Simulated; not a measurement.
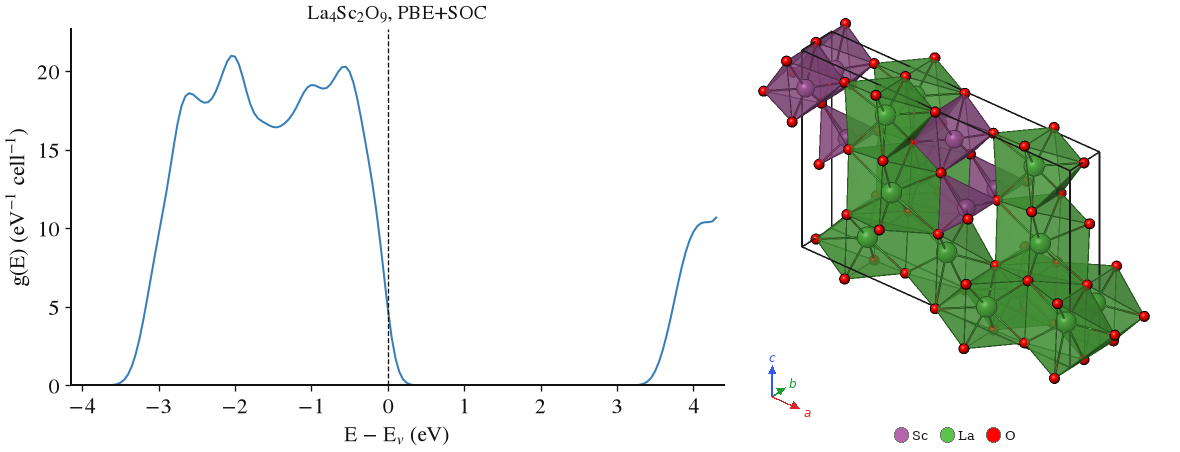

Density of states, beside the structure. Energies are counted from the top of the valence band. The curve is built from the levels of the k mesh with Gaussians 0.3 eV wide, which also blur the band edges.

Structure: La4Sc2O9, space group Cm (No. 8), 15 atoms in the cell, B-type host type.

DFT, PBE with spin-orbit coupling, plane waves, PAW, 8×8×4 k mesh, 420 eV cutoff.

Is there a gap at the Fermi level, and how wide?

Answer. There is a gap; over the k points computed it is 3.58 eV (indirect; the smallest direct gap is 3.71 eV).

How wide is the upper valence band?

Answer. The upper group of valence states starts about 3.3 eV under the valence-band top, with a gap beneath it; it holds about 54 electrons a cell.

Run time: the run behind this (15 atoms in its input) took 25 s on one NVIDIA H100 GPU, with 2 threads of AMD EPYC 7R13 (Zen 3). The machine was shared, and the program was a development build.
